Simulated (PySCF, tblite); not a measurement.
**C6H10BBrO: geometry, infrared bands and NMR shifts**

What infrared bands and NMR shifts should C6H10BBrO (`O=CC1CCB(Br)CC1`) show?

The runs use tblite 0.8.0 and PySCF 2.14.0, with density-fitted response routines of our own; the level of theory stands in each step. All values are computed, except where a source is named. Atoms are numbered from 0 throughout.

### 1 The molecule as given

19 atoms, charge 0, multiplicity 1; geometry from: force field or distance geometry start.

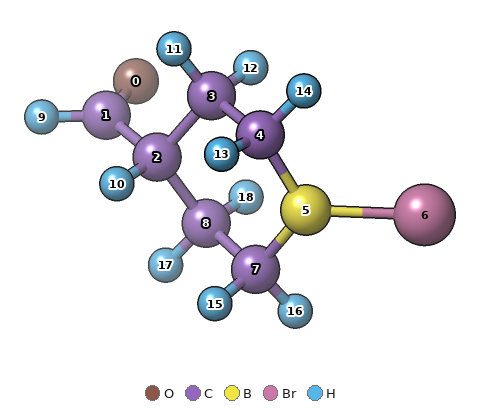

The starting geometry (oxygen brown, carbon purple, boron yellow, bromine pink, hydrogen blue), atoms numbered.

### 2 Relaxing the molecule with GFN2-xTB

What the job is given:

```
{"job": {"kind": "relax", "xc": "GFN2-xTB", "basis": "xTB"}, "charge": 0, "multiplicity": 1}
O     -2.782600    -0.235300    -1.214400
C     -2.421400    -0.466100    -0.085400
C     -0.965800    -0.289800     0.320400
C     -0.555900     1.201100     0.141700
C      0.886100     1.438800     0.624500
B      1.871500     0.401300    -0.080000
Br     3.358200     1.034600    -1.271100
C      1.413800    -1.116300    -0.086200
C     -0.059900    -1.222800    -0.515200
H     -3.138700    -0.820700     0.663900
H     -0.882500    -0.565200     1.389100
H     -1.237900     1.837800     0.749100
H     -0.656700     1.499000    -0.906400
H      0.954200     1.308000     1.715600
H      1.189600     2.486900     0.368700
H      1.525700    -1.537300     0.944100
H      2.043800    -1.702200    -0.785700
H     -0.399800    -2.278300    -0.388900
H     -0.151400    -0.964400    -1.591400
```

The run is started by

```console
$ OMP_NUM_THREADS=1 python probes_run.py task.json out
```

One launch serves the whole session: the jobs run in the order shown.

Log:

```text
step      E/eV     max force
  0    -743.81233    1.605
  1    -743.92511    1.311
  2    -744.00180    0.934
  3    -744.04582    0.412
  4    -744.06117    0.305
  5    -744.06737    0.186
  6    -744.07462    0.184
  7    -744.07771    0.139
  8    -744.07991    0.140
  9    -744.08143    0.088
 10    -744.08269    0.080
 11    -744.08373    0.087
 12    -744.08483    0.083
 13    -744.08592    0.071
 14    -744.08684    0.061
 15    -744.08755    0.069
 16    -744.08820    0.076
 17    -744.08895    0.071
 18    -744.08975    0.063
 19    -744.09052    0.090
 20    -744.09121    0.091
 21    -744.09185    0.065
 22    -744.09248    0.057
 23    -744.09315    0.066
 24    -744.09403    0.099
 25    -744.09537    0.136
 26    -744.09725    0.138
 27    -744.09931    0.119
 28    -744.10100    0.073
 29    -744.10225    0.079
 30    -744.10359    0.112
 31    -744.10556    0.146
 32    -744.10803    0.163
 33    -744.11018    0.172
 34    -744.11153    0.187
 35    -744.11353    0.175
 36    -744.11597    0.123
 37    -744.11956    0.126
 38    -744.12215    0.123
 39    -744.12464    0.102
 40    -744.12640    0.089
 41    -744.12786    0.072
 42    -744.12913    0.073
 43    -744.13011    0.139
 44    -744.13155    0.129
 45    -744.13317    0.084
 46    -744.13430    0.069
 47    -744.13525    0.070
 48    -744.13639    0.091
 49    -744.13751    0.093
 50    -744.13852    0.073
 51    -744.13934    0.055
 52    -744.14013    0.074
 53    -744.14083    0.083
 54    -744.14162    0.089
 55    -744.14225    0.053
 56    -744.14258    0.035
 57    -744.14278    0.038
 58    -744.14296    0.029
 59    -744.14310    0.026
 60    -744.14328    0.030
 61    -744.14347    0.038
 62    -744.14369    0.049
 63    -744.14395    0.050
 64    -744.14431    0.043
 65    -744.14478    0.047
 66    -744.14522    0.039
 67    -744.14551    0.036
 68    -744.14573    0.033
 69    -744.14591    0.029
 70    -744.14608    0.026
 71    -744.14618    0.021
 72    -744.14622    0.014
 73    -744.14623    0.009
```

Step by step: (not every step is listed)

| step | energy from step 0 (eV) | largest force (eV/Å) |
| --- | --- | --- |
| 0 | 0.0000 | 1.6052 |
| 1 | -0.1128 | 1.3109 |
| 2 | -0.1895 | 0.9343 |
| 3 | -0.2335 | 0.4124 |
| 4 | -0.2488 | 0.3045 |
| 5 | -0.2550 | 0.1863 |
| 6 | -0.2623 | 0.1837 |
| 7 | -0.2654 | 0.1387 |
| 8 | -0.2676 | 0.1405 |
| 14 | -0.2745 | 0.0614 |
| 20 | -0.2789 | 0.0907 |
| 26 | -0.2849 | 0.1381 |
| 32 | -0.2957 | 0.1626 |
| 38 | -0.3098 | 0.1233 |
| 44 | -0.3192 | 0.1292 |
| 50 | -0.3262 | 0.0726 |
| 56 | -0.3302 | 0.0350 |
| 62 | -0.3314 | 0.0492 |
| 68 | -0.3334 | 0.0330 |
| 69 | -0.3336 | 0.0289 |
| 70 | -0.3338 | 0.0265 |
| 71 | -0.3338 | 0.0206 |
| 72 | -0.3339 | 0.0137 |
| 73 | -0.3339 | 0.0095 |

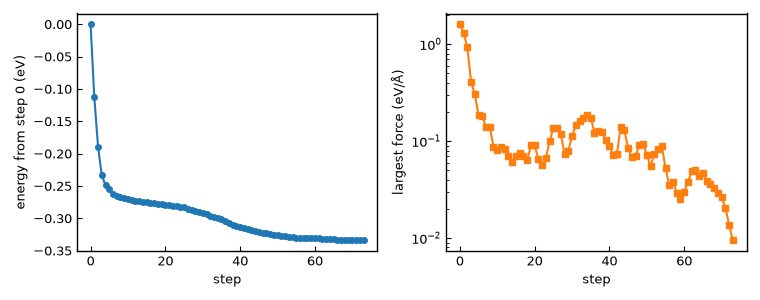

Energy and largest force along the relaxation.

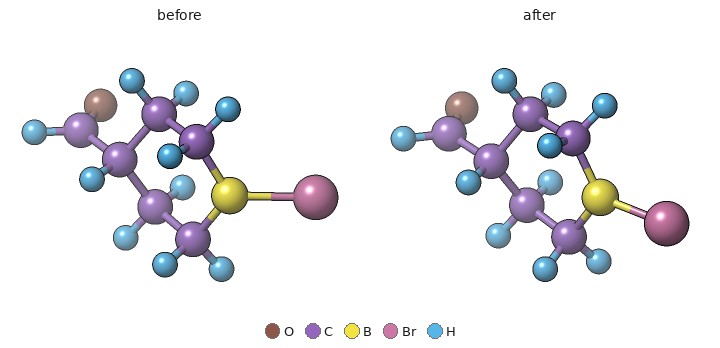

The geometry before (left) and after (right).

Distances of close pairs at the start and the end, largest changes first:

| bond | before (Å) | after (Å) | change (Å) |
| --- | --- | --- | --- |
| B5–Br6 | 2.008 | 1.881 | -0.127 |
| C4–H14 | 1.121 | 1.094 | -0.027 |
| C8–H17 | 1.116 | 1.093 | -0.023 |
| C3–H11 | 1.113 | 1.093 | -0.021 |
| C2–C3 | 1.557 | 1.537 | -0.020 |
| C7–H15 | 1.119 | 1.099 | -0.020 |
| C8–H18 | 1.111 | 1.091 | -0.019 |
| C4–B5 | 1.595 | 1.576 | -0.019 |

The next job starts from the end point, and lists it.

### 3 Harmonic vibrations with GFN2-xTB

What the job is given:

```
{"job": {"kind": "ir", "xc": "GFN2-xTB", "basis": "xTB"}, "charge": 0, "multiplicity": 1}
O     -2.911277    -0.330333    -1.018192
C     -2.403424    -0.503244     0.053254
C     -0.938765    -0.289659     0.349903
C     -0.597171     1.185167     0.085349
C      0.862552     1.499400     0.434042
B      1.886340     0.393707    -0.027892
Br     3.722190     0.792899    -0.114809
C      1.390840    -1.080693    -0.281361
C     -0.110040    -1.195865    -0.573134
H     -3.009429    -0.841208     0.917800
H     -0.731931    -0.535725     1.395649
H     -1.266883     1.824612     0.665445
H     -0.777782     1.391422    -0.971156
H      0.948259     1.580242     1.526562
H      1.112661     2.495618     0.057123
H      1.612231    -1.654468     0.629341
H      1.948172    -1.587395    -1.074820
H     -0.435798    -2.232142    -0.455249
H     -0.310549    -0.903082    -1.605315
```

Log:

```text
mode    cm-1     km/mol
  1     -95.9     15.63
  2      39.3      6.63
  3     145.1      2.77
  4     150.2      4.53
  5     167.9      0.01
  6     213.0      0.31
  7     237.3      5.03
  8     311.3      5.85
  9     337.6      1.53
 10     421.2      0.15
 11     458.5      2.52
 12     637.8     27.17
 13     650.5      0.46
 14     697.8     26.76
 15     800.7     57.24
 16     873.5      0.54
 17     888.7     43.51
 18     889.2      5.94
 19     927.8    105.99
 20     988.5     17.08
 21     999.1     29.31
 22    1039.3     11.58
 23    1061.9      4.78
 24    1081.5     21.85
 25    1117.5     21.95
 26    1143.8     83.40
 27    1176.4      6.80
 28    1200.6      1.11
 29    1238.1     37.12
 30    1269.0      7.68
 31    1273.0      4.90
 32    1309.2     15.15
 33    1314.4     39.94
 34    1337.8      6.39
 35    1353.2      9.61
 36    1384.4     38.54
 37    1452.7     16.48
 38    1453.5      2.51
 39    1488.0      3.13
 40    1500.8      3.91
 41    1785.7    265.49
 42    2747.3    155.55
 43    2899.0      3.70
 44    2900.6     35.17
 45    2947.5     31.28
 46    2960.5     31.86
 47    2961.1     58.45
 48    2968.0     55.74
 49    2969.3     29.25
 50    2993.7     10.10
 51    2996.7     46.65
```

The strongest bands and the atoms that carry them (share of the mass-weighted mode):

| cm⁻¹ | km/mol | atoms |
| --- | --- | --- |
| 801 | 57.2 | C4 17 %, C7 16 %, B5 12 %, H14 11 % |
| 928 | 106.0 | B5 27 %, C8 20 %, C3 20 % |
| 1144 | 83.4 | B5 40 %, C7 12 %, C4 12 % |
| 1786 | 265.5 | C1 59 %, O0 39 % |
| 2747 | 155.6 | H9 94 % |
| 2961 | 58.5 | H16 81 % |
| 2968 | 55.7 | H11 51 %, H17 20 % |
| 2997 | 46.6 | H18 50 %, H12 38 % |

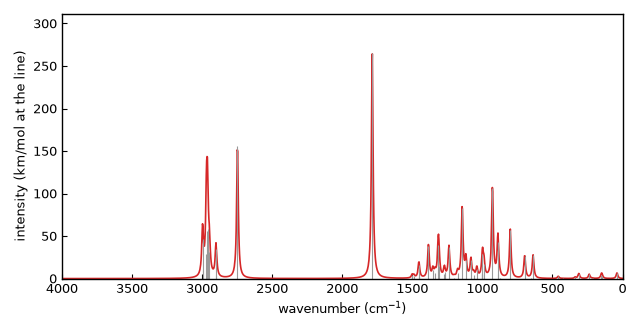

The infrared spectrum from these modes, unscaled. Lines are broadened to a width of 14 cm⁻¹ (Lorentzian).

### 4 Shielding tensors: PBE0/pcSseg-1

Settings changed since step 3:

```diff
@@ -1,2 +1,2 @@
-{"job": {"kind": "ir", "xc": "GFN2-xTB", "basis": "xTB"}, "charge": 0, "multiplicity": 1}
+{"job": {"kind": "nmr", "xc": "PBE0", "basis": "pcSseg-1"}, "charge": 0, "multiplicity": 1}
 O     -2.911277    -0.330333    -1.018192
```

Method: GIAO PBE0/pcSseg-1 NMR shielding, non-relativistic, gas phase.

Log:

```text
coarse grid: 73496 points
cycle   1  E = -2907.7743514743  dE =  5.446e-02  |g| = 1.057e+00  |ddm| = 4.039e+00
cycle   2  E = -2907.4072565313  dE =  3.671e-01  |g| = 1.635e+00  |ddm| = 2.229e+00
cycle   3  E = -2907.8956722942  dE = -4.884e-01  |g| = 3.709e-01  |ddm| = 1.869e+00
cycle   4  E = -2907.9189802329  dE = -2.331e-02  |g| = 9.977e-02  |ddm| = 3.075e-01
cycle   5  E = -2907.9209493252  dE = -1.969e-03  |g| = 2.856e-02  |ddm| = 1.165e-01
cycle   6  E = -2907.9211524924  dE = -2.032e-04  |g| = 7.277e-03  |ddm| = 3.620e-02
cycle   7  E = -2907.9211659120  dE = -1.342e-05  |g| = 2.064e-03  |ddm| = 8.783e-03
cycle   8  E = -2907.9211668018  dE = -8.898e-07  |g| = 5.865e-04  |ddm| = 2.190e-03
final grid: 156464 points
cycle   9  E = -2907.9212353694  dE =  2.434e-08  |g| = 9.465e-04  |ddm| = 2.511e-03
cycle  10  E = -2907.9212349500  dE =  4.193e-07  |g| = 1.777e-03  |ddm| = 1.972e-03
cycle  11  E = -2907.9212355375  dE = -5.874e-07  |g| = 1.780e-04  |ddm| = 1.327e-03
cycle  12  E = -2907.9212355436  dE = -6.141e-09  |g| = 1.397e-05  |ddm| = 1.607e-04
cycle  13  E = -2907.9212355436  dE = -4.366e-11  |g| = 6.430e-06  |ddm| = 1.881e-05
converged SCF energy = -2907.9212355436

GIAO shielding tensors (ppm)
atom      isotropic    diamagn.    paramagn.     s11        s22        s33       span
  0 O     -359.153     399.587    -758.740  -1008.772   -460.348    391.662   1400.434
  1 C      -26.571     247.350    -273.920   -127.882    -46.913     95.083    222.965
  2 C      132.730     251.619    -118.889    120.868    122.331    154.991     34.123
  3 C      156.595     247.172     -90.577    140.601    161.507    167.678     27.077
  4 C      154.999     250.754     -95.756    137.545    156.619    170.832     33.287
  5 B       15.170     185.547    -170.377    -53.005     -3.037    101.550    154.556
  6 Br    2125.046    3123.525    -998.479   1497.966   2229.193   2647.978   1150.012
  7 C      155.035     250.764     -95.729    137.432    156.707    170.967     33.536
  8 C      156.794     247.113     -90.319    141.395    161.211    167.775     26.380
  9 H       20.893      27.442      -6.548     17.988     19.182     25.510      7.522
 10 H       29.451      34.184      -4.733     25.502     28.358     34.493      8.991
 11 H       29.779      31.091      -1.312     24.906     28.722     35.709     10.803
 12 H       30.043      31.973      -1.930     25.679     29.025     35.425      9.746
 13 H       30.341      29.639       0.702     25.270     30.571     35.180      9.910
 14 H       29.595      29.034       0.561     24.086     30.501     34.197     10.111
 15 H       30.342      29.638       0.703     25.271     30.575     35.179      9.908
 16 H       29.594      29.039       0.554     24.077     30.515     34.189     10.112
 17 H       29.796      31.091      -1.295     24.905     28.739     35.745     10.840
 18 H       29.991      31.965      -1.975     25.585     28.980     35.407      9.822
```

Wall time 95 s (1 thread of Arm Neoverse N1, shared host); peak memory 1 GiB.

Shifts follow as δ = σ(reference) − σ, with reference shieldings (ppm) from runs at the same level and on the same kind of geometry: 1H TMS 31.72, 13C TMS 186.9, 17O H2O 336.1, 11B BF3·OEt2 100.1, 79Br HBr 2622. The references are single molecules in the gas phase, so shifts against H2O, NH3, PH3, H3PO4 or CFCl3 are not on the usual liquid scales and can be off by tens of ppm. Atoms listed in one row are averaged.

| atoms | environment | σ (ppm) | δ (ppm) | δ scaled to CDCl3 |
| --- | --- | --- | --- | --- |
| C1 | aldehyde carbonyl carbon | -26.6 | 213.5 | 206.5 |
| C2 | sp3 CH α to a carbonyl | 132.7 | 54.2 | 51.0 |
| C4, C7 | sp3 CH2 bonded to B | 155.0 | 31.9 | 29.2 |
| C3, C8 | sp3 CH2 in a ring | 156.7 | 30.2 | 27.6 |
| H9 | hydrogen on an aldehyde carbonyl carbon | 20.89 | 10.82 | 10.31 |
| H10 | hydrogen on an sp3 CH α to a carbonyl | 29.45 | 2.27 | 2.24 |
| H14, H16 | hydrogen on an sp3 CH2 bonded to B | 29.59 | 2.12 | 2.11 |
| H11, H17 | hydrogen on an sp3 CH2 in a ring | 29.79 | 1.93 | 1.92 |
| H12, H18 | hydrogen on an sp3 CH2 in a ring | 30.02 | 1.70 | 1.71 |
| H13, H15 | hydrogen on an sp3 CH2 bonded to B | 30.34 | 1.38 | 1.40 |
| O0 | aldehyde oxygen | -359.2 | 695.2 | – |
| B5 | boron bonded to 2 C, Br, in a 6-membered ring | 15.2 | 84.9 | – |
| Br6 | bromine bonded to B | 2125 | 497 | – |

The scaled column applies a straight-line fit of computed shieldings to shifts measured in CDCl3, with any fitted terms for Cl, Br or S neighbours (root-mean-square error 0.16 ppm for H, 1.9 ppm for C).

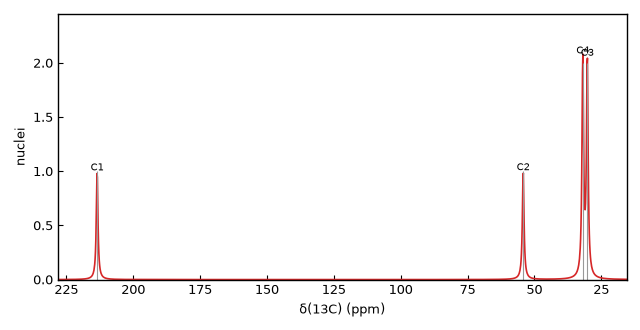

13C lines at the computed shifts, without couplings. Lines are broadened to a width of 0.73 ppm (Lorentzian).

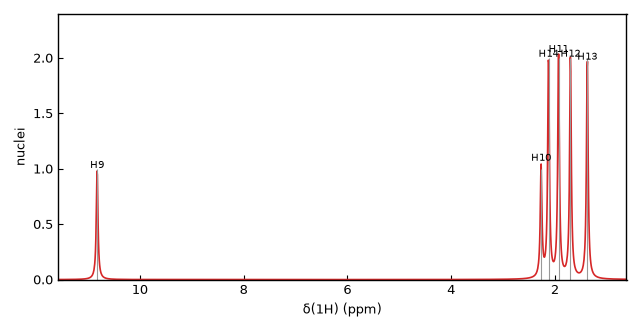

1H lines at the computed shifts, without couplings. Lines are broadened to a width of 0.04 ppm (Lorentzian).

Charges from the same density, by scheme (e):

| atoms | Mulliken | IAO | Hirshfeld | ESP fit |
| --- | --- | --- | --- | --- |
| O0 | -0.35 | -0.39 | -0.22 | -0.46 |
| C1 | 0.31 | 0.27 | 0.14 | 0.37 |
| C2 | -0.38 | -0.17 | -0.03 | -0.16 |
| C3, C8 | -0.15 | -0.24 | -0.06 | 0.28 |
| C4, C7 | -0.43 | -0.41 | -0.15 | -0.28 |
| B5 | 0.55 | 0.18 | 0.18 | 0.25 |
| Br6 | -0.25 | -0.01 | -0.05 | -0.15 |

Hirshfeld charges:

O0 -0.22; C1 0.14; C2 -0.03; C3 -0.06; C4 -0.15; B5 0.18; Br6 -0.05; C7 -0.15; C8 -0.06; H9 0.04; H10 0.04; H11 0.04; H12 0.04; H13 0.05; H14 0.04; H15 0.05; H16 0.04; H17 0.04; H18 0.04

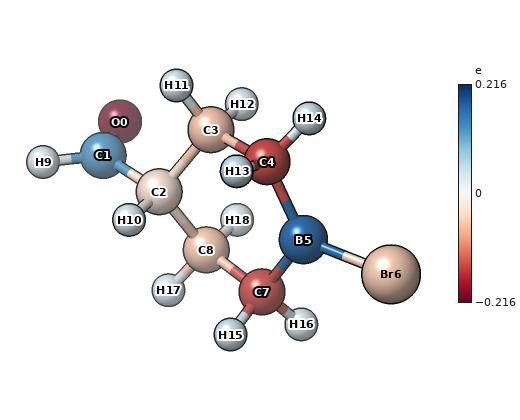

Hirshfeld charges, as colours on the atoms.

Mayer bond orders: O0–C1 2.02, C1–C2 0.96, C2–C3 0.97, C3–C4 1.05, C4–B5 1.00, B5–Br6 1.11, B5–C7 1.01, C7–C8 1.05, C8–C2 0.97.

Ring of atoms C2, C3, C4, B5, C7, C8: NICS(0) 0.6, NICS(1) -1.4, NICS(1)zz 2.7 ppm (means of both faces).

### 5 Outcome

| quantity | value |
| --- | --- |
| strongest single infrared mode (GFN2-xTB) | 1786 cm⁻¹, 265 km/mol |
| zero-point energy (GFN2-xTB) | 94.6 kcal/mol |
| 13C shifts against TMS (PBE0/pcSseg-1, means over atoms taken as alike) | 213.5, 54.2, 31.9, 30.2 ppm |
| 1H shifts against TMS (PBE0/pcSseg-1, means over atoms taken as alike) | 10.82, 2.27, 2.12, 1.93, 1.70, 1.38 ppm |
| 17O shifts against H2O (PBE0/pcSseg-1) | 695.2 ppm |
| 11B shifts against BF3·OEt2 (PBE0/pcSseg-1) | 84.9 ppm |
| 79Br shifts against HBr (PBE0/pcSseg-1) | 497 ppm |

In words: Over 73 steps the energy fell by 0.334 eV; of the close pairs, B5–Br6 changed most, 2.008 to 1.881 Å. The lowest mode is imaginary (96i cm⁻¹), so the xTB geometry is not a minimum. The strongest single mode, at 1786 cm⁻¹, moves mainly C1 and O0. Unscaled tight-binding wavenumbers are off by several per cent, some by more. Its intensities can rank the bands wrongly. The most deshielded carbon is C1 (aldehyde carbonyl carbon), at 213.5 ppm: low-lying n→π* states of the double bond to the heteroatom give a large paramagnetic term (-274 ppm). H9 (hydrogen on an aldehyde carbonyl carbon) lies farthest downfield among hydrogen, at 10.82 ppm; the formyl region, downfield of aromatic protons. At PBE0/pcSseg-1: The largest span, 1400 ppm, is at O0, where the paramagnetic term is -759 ppm. Spin-orbit coupling is left out, which matters for shieldings and couplings at and beside the heavy atoms.
